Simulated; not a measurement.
## Single-point calculation, with input and output: LuSeI

The run: single-point calculation of LuSeI (slab, 3 atoms in the cell). Method and program: DFT, PBE, dispersion d3bj, plane waves, PAW, no spin polarisation.

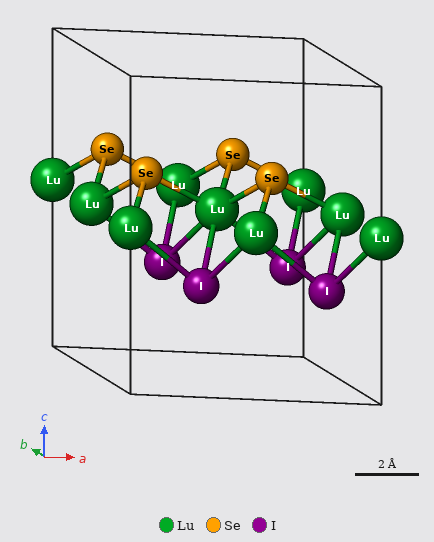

**Figure 1.** The structure (ball-and-stick view of the 2 × 2 repeat of the cell, with the vacuum cut short, seen slightly off an axis). Near neighbours in the crystal (not all of them lie inside the picture): Lu has 3 I at 3.12 Å and 3 Se at 2.71 Å; Se has 3 Lu at 2.71 Å; I has 3 Lu at 3.12 Å.

### Key numbers

- outcome: converged
- electrons treated: 58
- free energy: −27719.7996 eV
- Fermi energy: −4.838 eV
- gap on the k-point mesh: 2.86 eV
- largest force (length of the vector): 0.074 eV/Å
- hardware: 2 threads of Arm Neoverse N1, 24 GiB of memory available, shared host
- wall time: 14 s (CPU time 26 s)
- peak memory: 0.64 GiB

### Remarks

Settings chosen away from the usual ones: scf.occupations.method set to methfessel_paxton (from gaussian); scf.occupations.width set to 0.15 (from 0.02); accuracy set to medium.

### The input
```yaml
crystal:
  lattice:
    - [4.0975479481, 0.0, 0.0]
    - [-2.0487739741, 3.5485806163, 0.0]
    - [0.0, 0.0, 32.0]
  atoms:
    - { symbol: Lu, position: [0.0, 0.0, 0.5075319412] }
    - { symbol: Se, position: [0.3333333333, 0.6666666667, 0.5486357127] }
    - { symbol: I, position: [0.6666666667, 0.3333333333, 0.4438323461] }
  periodic: [true, true, false]
basis:
  ecutwfc: 420
kpoints:
  mp_grid: { grid: [6, 6, 1] }
hamiltonian:
  xc: pbe
  dispersion: d3bj
scf:
  occupations: { method: methfessel_paxton, width: 0.15 }
output:
  forces: true
  eigenvalues: true
  stress: true
efield:
  axis: 3
  amplitude: 0.2
accuracy: medium
```

Launched with:
```bash
dft run input.yaml --threads 2 --pin off --max-ram 5632MiB --backend cpu --events-out ev --progress --plain --runs-dir out
```

### Output
```
Engine: dft, aarch64-unknown-linux-gnu
Pseudopotentials: kind: paw
Pseudopotential: Lu, paw, valence charge 25, recommended cutoff 420 eV (normal), Lu.paw
Pseudopotential: Se, paw, valence charge 16, recommended cutoff 420 eV (normal), Se.paw
Pseudopotential: I, paw, valence charge 17, recommended cutoff 420 eV (normal), I.paw
Functional definition: PBE
  parameter kappa = 0.804
  parameter beta = 0.06672455060314922
  exchange = pbe_x(kappa = kappa, mu = beta*pi^2/3)
  correlation = pbe_c(beta = beta)
Crystal: 3 atoms, lattice volume = 465.295 Å³
Basis set: ecut = 420 eV, 9035 PW (Γ), exchange–correlation on 60×60×432 points (8 copies of the dense FFT grid, shifted against one another)
Bands: 35, of which v1, the nominal top of the filled ones, is band 29 counted from 1 (28 counted from 0)
Symmetry: 6 space group operations
Space group: P3m1 (ITA 156), of the structure as read, at distance tolerance 7.7e-5 Å
k-points: 7 of 36 (time reversal used)
Non-local potential: Lu, projectors of the file, l = 0: 3, l = 1: 2, l = 2: 2, l = 3: 3
Non-local potential: Se, projectors of the file, l = 0: 2, l = 1: 2, l = 2: 3, l = 3: 1
Non-local potential: I, projectors of the file, l = 0: 2, l = 1: 2, l = 2: 2, l = 3: 2
PAW form: soft (Blöchl's): semilocal exchange-correlation on the pseudo side does not see the compensation charge
PAW one-centre angular grid: Lu, 590 points (default); XC on 64 Gauss nodes
PAW one-centre angular grid: Se, 590 points (default); XC on 64 Gauss nodes
PAW one-centre angular grid: I, 590 points (default); XC on 64 Gauss nodes
Initial density: superposition of atomic densities (neutral atoms: chi_scale 0, normalization atom, screened)
Initial wavefunctions: pseudopotential atomic-orbital guess
Functional: x = pbe(κ = 0.804, μ = 0.2195149727645171), c = pbe(β = 0.06672455060314922)
SCF iter   1: F=—  HF=-27720.319619 eV  |F-HF|=—  |Δ(HF+E_count)|=         —  Δρ=1.37e-2  dr2=2.24e0  ethr=3.10e-3  p=0.090 e·Å  V_vac-E_F(+/−)=6.61/4.27 eV  ⟨swp⟩=10.6  Hψ=1389  notcnv=0
efield: sawtooth ramp at fractional position 0.7775 (placed from the atoms, in the widest stretch of the axis that holds none; the zero of the levels goes with the place), width 0.4375; the density the first Hamiltonian is built on has a dipole p = 0.090 e·Å; `efield.dipole_correction` is off, so that where the cell repeats along the axis the dipole's images put a field D = 3.50e-2 V/Å through it; the planar-averaged density in the ramp window peaks in size at 7.1e-6 e/Å³
preconditioner: auto → Resta (q_TF=auto, 1.928 Å⁻¹)  ε∞=2.1  [insulator: Δε(μ)=2.779 eV  Ē_g=8.918 eV  σ=0.150 eV  W_gap=1.00  n_scr=60 (ndim 8)  ℏωp=9.4 eV  f_vac=0.775  D(μ)=-0.00/eV (n_scr^D=0)  ε∞_Penn≈2.1  vacuum switching on, ρ_ref=5.8e-3 e/Å³]
SCF iter   2: F=—  HF=-27719.865004 eV  |F-HF|=—  |Δ(HF+E_count)|=   4.55e-1  S|Δr|=    0.00e0  Δρ=6.67e-3  dr2=5.11e-1  ethr=3.10e-3  p=-0.087 e·Å  V_vac-E_F(+/−)=7.39/2.86 eV  ⟨swp⟩=5.1  Hψ=522  notcnv=0  defer=9
SCF iter   3: F=—  HF=-27719.802720 eV  |F-HF|=—  |Δ(HF+E_count)|=   6.23e-2  S|Δr|=    0.00e0  Δρ=3.59e-3  dr2=9.87e-2  ethr=8.81e-4  p=0.022 e·Å  V_vac-E_F(+/−)=6.56/3.39 eV  ⟨swp⟩=4.7  Hψ=481  notcnv=0  defer=10
SCF iter   4: F=—  HF=-27719.799628 eV  |F-HF|=—  |Δ(HF+E_count)|=   3.09e-3  S|Δr|=    0.00e0  Δρ=1.77e-3  dr2=1.83e-2  ethr=1.70e-4  p=0.005 e·Å  V_vac-E_F(+/−)=6.58/3.19 eV  ⟨swp⟩=3.4  Hψ=468  notcnv=0  defer=10
SCF iter   5: F=—  HF=-27719.799941 eV  |F-HF|=—  |Δ(HF+E_count)|=   3.13e-4  S|Δr|=    0.00e0  Δρ=5.77e-4  dr2=1.52e-3  ethr=3.15e-5  p=0.003 e·Å  V_vac-E_F(+/−)=6.51/3.09 eV  ⟨swp⟩=3.3  Hψ=557  notcnv=0  defer=10
SCF iter   6: F=—  HF=-27719.799454 eV  |F-HF|=—  |Δ(HF+E_count)|=   4.87e-4  S|Δr|=    0.00e0  Δρ=1.76e-4  dr2=1.21e-4  ethr=2.63e-6  p=0.005 e·Å  V_vac-E_F(+/−)=6.47/3.08 eV  ⟨swp⟩=3.1  Hψ=553  notcnv=0  defer=10
SCF iter   7: F=—  HF=-27719.799476 eV  |F-HF|=—  |Δ(HF+E_count)|=   2.13e-5  S|Δr|=    0.00e0  Δρ=6.28e-5  dr2=1.45e-5  ethr=2.09e-7  p=0.005 e·Å  V_vac-E_F(+/−)=6.46/3.07 eV  ⟨swp⟩=2.9  Hψ=540  notcnv=0  defer=10
SCF iter   8: F=—  HF=-27719.799610 eV  |F-HF|=—  |Δ(HF+E_count)|=   1.34e-4  S|Δr|=    0.00e0  Δρ=2.57e-5  dr2=3.19e-6  ethr=2.49e-8  p=0.006 e·Å  V_vac-E_F(+/−)=6.46/3.07 eV  ⟨swp⟩=2.9  Hψ=455  notcnv=0  defer=10
SCF iter   9: F=—  HF=-27719.799613 eV  |F-HF|=—  |Δ(HF+E_count)|=   2.63e-6  S|Δr|=    0.00e0  Δρ=5.27e-6  dr2=2.17e-7  ethr=5.50e-9  p=0.006 e·Å  V_vac-E_F(+/−)=6.46/3.07 eV  ⟨swp⟩=3.1  Hψ=496  notcnv=0  defer=10
SCF iter  10: F=-27719.799613 eV  HF=-27719.799613 eV  |F-HF|=9.19e-9  |Δ(HF+E_count)|=   1.04e-7  S|Δr|=    0.00e0  Δρ=1.53e-6  dr2=9.70e-9  ethr=1.72e-10  p=0.006 e·Å  V_vac-E_F(+/−)=6.46/3.07 eV  ⟨swp⟩=21.9  Hψ=1839  notcnv=0
SCF 1 converged in 10 iterations: F = -27719.799613 eV  dr2 = 9.70e-9
  greatest PAW one-centre occupation: 1.000 electrons in one spin orbital (limit 2), on the Se atom at site 1 (counted from 0), in its partial waves of l = 2
```

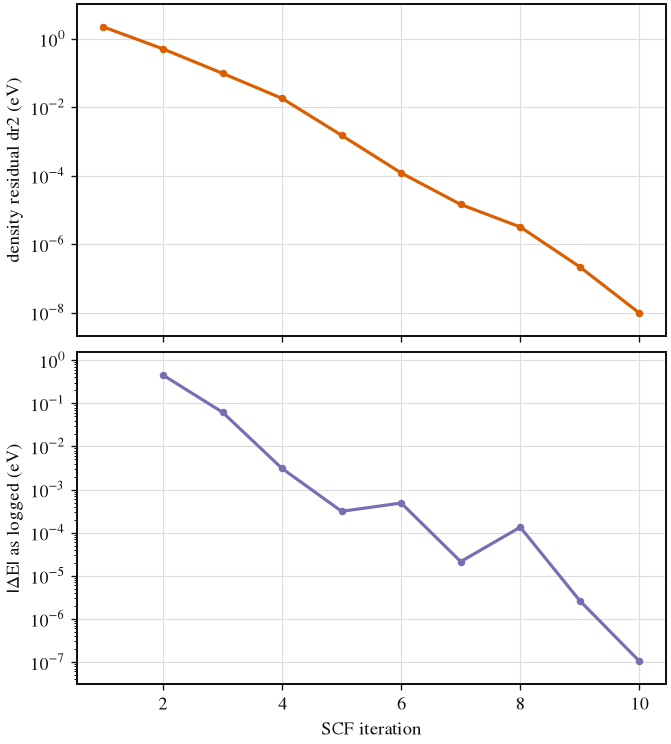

**Figure 2.** Convergence of the self-consistent field: density residual dr2 and size of the energy change against the SCF iteration. The residual falls at every step.

```
SCF converged after 10 iterations
Stability not checked: this state was not tested for a lower state beside it, because cold or Methfessel-Paxton smearing, or corrected tetrahedra, fill the levels in a way that the test cannot read (fill_not_monotonic; see scf.lower_state_search)
Free energy (F): -27719.799613 eV
Harris-Foulkes:  -27719.799613 eV  (|F-HF|=9.19e-9)
Internal energy: -27719.799613 eV  (E = F + TS)
E sigma→0 (E₀):  -27719.799613 eV
Fermi energy:    -4.837525 eV
Step filling:    the computed levels leave a gap of 2.8574 eV = 19.0 smearing widths at the electron count; against every level under it full and every level over it empty, smearing changes F+E_penalty+E_count by +2.27e-39 meV and its σ→0 estimate by -1.01e-37 meV
Dipole field:    D = 0.002186 V/Å  (p = 0.005622 e·Å, saw-weighted)
Work function:   not extracted (applied field tilts the vacuum); planar V_es + V_field profile in the machine report
Levels:          The Fermi level and band energies are counted from a zero that moves with the ramp; work functions are not
--- Per-component energies (eV) ---
  E_band       = -1644.619558
  E_kinetic    = 725.835071
  E_local      = -146144.653343  (includes V_loc(G=0)·N_el)
  E_nonlocal   = -110.515238
  E_hartree    = 72106.412603
  E_xc         = -451.204748
  E_vxc        = -485.980520  (∫ρ·V_xc dr)
  E_paw        = -14101.200804  (= ΣΔE_a)
  E_vpaw       = 156.412406  (= ΣTr[D̂ρ^β])
  E_aug_tail   = -0.000568  (compensation charges beyond the density's cutoff)
  E_efield     = -0.001124  (sawtooth field / dipole correction)
  E_vefield    = 1.471171  (∫n·V_field dr)
  E_ewald      = 60256.234095
  E_disp       = -0.705556  (pairwise vdW)
  E_smearing   = 0.000000  (= −TS)
  E_closure    = -0.000000  (closes the sum)
  Σ components = -27719.799613   (vs F -27719.799613, Δ=0.00e0)
--- Forces (eV/Å), atoms counted from 1 ---
  atom   1  Lu    -0.00000000    -0.00000000     0.07416791
  atom   2  Se    -0.00000000    -0.00000000    -0.03827786
  atom   3  I     -0.00000000     0.00000000    -0.03591900
  max |Σ_I F_I| component: 2.90e-5 eV/Å
--- 2D stress c σ (N/m, compression-positive) ---
        0.001386       0.000000       0.000000
        0.000000       0.001386       0.000000
        0.000000       0.000000       0.000000
  P = ½ c Tr σ = 0.0014 N/m
--- Band table (eV; the first three rows and the last of 7) ---
  k-point 0: bands = ["-61.4643", "-51.6954", "-51.6954", "-51.6915", "-51.6884", "-51.6884", "-50.4281", "-50.4281", "-50.4277", "-50.4191", "-50.4191", "-32.2117", "-32.1060", "-32.1060", "-18.5427", "-17.3137", "-10.2209", "-10.2209", "-10.2165", "-10.1965", "-10.1870", "-10.1870", "-10.1546", "-9.3782", "-7.5446", "-7.5446", "-6.9140", "-6.2646", "-6.2646", "-2.5846", "-2.5846", "-2.5187", "-1.9136", "-1.2389", "-0.6433"]
  k-point 1: bands = ["-61.4639", "-51.6954", "-51.6953", "-51.6915", "-51.6884", "-51.6883", "-50.4281", "-50.4281", "-50.4275", "-50.4191", "-50.4189", "-32.2071", "-32.1283", "-32.1108", "-18.4098", "-17.2452", "-10.2255", "-10.2153", "-10.2059", "-10.1933", "-10.1891", "-10.1879", "-10.1630", "-9.2602", "-8.0958", "-7.5290", "-7.1912", "-6.6502", "-6.5126", "-2.9238", "-2.2272", "-2.0827", "-1.3695", "-0.8953", "-0.6639"]
  k-point 2: bands = ["-61.4631", "-51.6954", "-51.6951", "-51.6914", "-51.6883", "-51.6882", "-50.4283", "-50.4281", "-50.4273", "-50.4190", "-50.4184", "-32.1983", "-32.1722", "-32.1205", "-18.1406", "-17.0831", "-10.2251", "-10.2083", "-10.2058", "-10.1913", "-10.1896", "-10.1758", "-10.1741", "-9.3558", "-8.9124", "-7.6726", "-7.6150", "-6.7812", "-6.7780", "-3.3154", "-1.9815", "-1.5520", "-0.6378", "-0.2167", "0.0112"]
  k-point 6: bands = ["-61.4624", "-51.6954", "-51.6950", "-51.6914", "-51.6883", "-51.6882", "-50.4282", "-50.4282", "-50.4271", "-50.4185", "-50.4185", "-32.1901", "-32.1745", "-32.1597", "-17.9410", "-16.9334", "-10.2209", "-10.2126", "-10.1940", "-10.1903", "-10.1903", "-10.1721", "-10.1721", "-9.2726", "-9.0857", "-8.3996", "-7.8906", "-7.5268", "-6.6851", "-2.2154", "-2.0995", "-2.0091", "-0.2005", "-0.1918", "0.2204"]
```

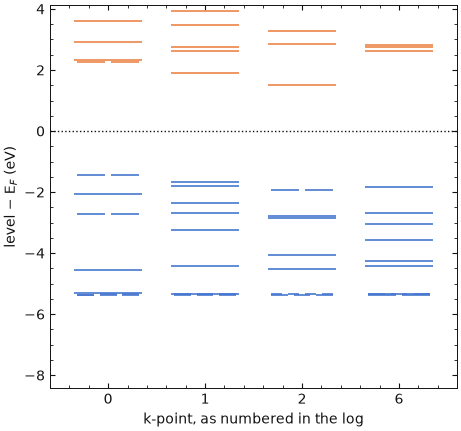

**Figure 3.** Kohn–Sham levels near the Fermi level (dotted) at the few k-points that the log prints; levels within 0.02 eV of each other stand side by side. Among these points the highest filled and lowest empty levels are 2.95 eV apart; the gap on the full mesh, 2.86 eV, has an edge at a point that isn't printed.
